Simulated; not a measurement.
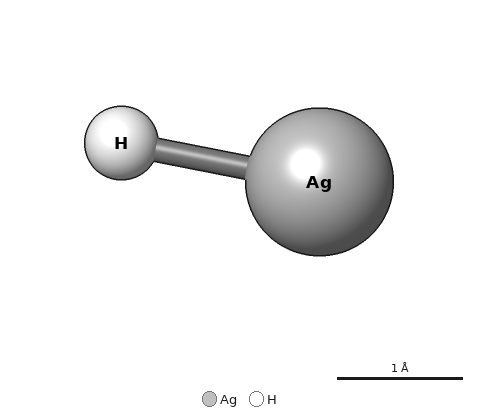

The structure as it stands in the input.

Input:

```yaml
crystal:
  periodic: [false, false, false]
  atoms:
    - {symbol: Ag, position_ang: [0.000000, -0.000000, 0.000365]}
    - {symbol: H, position_ang: [-0.000000, 0.000000, 1.617735]}
basis:
  gaussian: {orbitals: def2-SVP}
hamiltonian: {xc: {name: r2SCAN}, dispersion: rvv10}
md: {timestep: 2 fs, n_steps: 50, ensemble: nve, temperature: 1500, initial_velocities: maxwell_boltzmann, seed: 533}
```

It was started with:

```sh
dft run in.yaml --threads 2 --pin off --events-out ev --progress --plain --max-ram 32768MiB --backend cpu
```

What the program printed (its end):

```
mean field -4014.70649326 eV, -147.5377423616 hartree, gradient 1.3e-5 eV, S^2 0.000000; 1 other end points of the search recorded, 0 dependent functions left out
the calculation of the forces begins
reference -4014.70650716 eV, -147.5377428722 hartree; 10, 10 occupied and 26, 26 virtual orbitals, 340 factors
md step    50: t =   100.00 fs  T =  1058.4 K  F+E_penalty+E_count = -4014.70649326 eV  E_kin = 0.045602 eV  conserved = -4014.66089135 eV  (25 SCF iters)
Total energy: -4014.70650716 eV, -147.5377428722 hartree
Atom 0 at    -0.000000     0.000000    -0.000082 Å, force    -0.000000    -0.000000     0.697075 eV/Å
Atom 1 at     0.000000     0.000000     1.665565 Å, force    -0.000000     0.000000    -0.697075 eV/Å
Dipole moment:     0.000000     0.000000    -0.573055 e Å
```

The run converged.

Run time: the run behind this (2 atoms in its input) needed 50 s (wall time) on 2 threads of AMD EPYC 7R13. The host was shared, and the program was a development build.
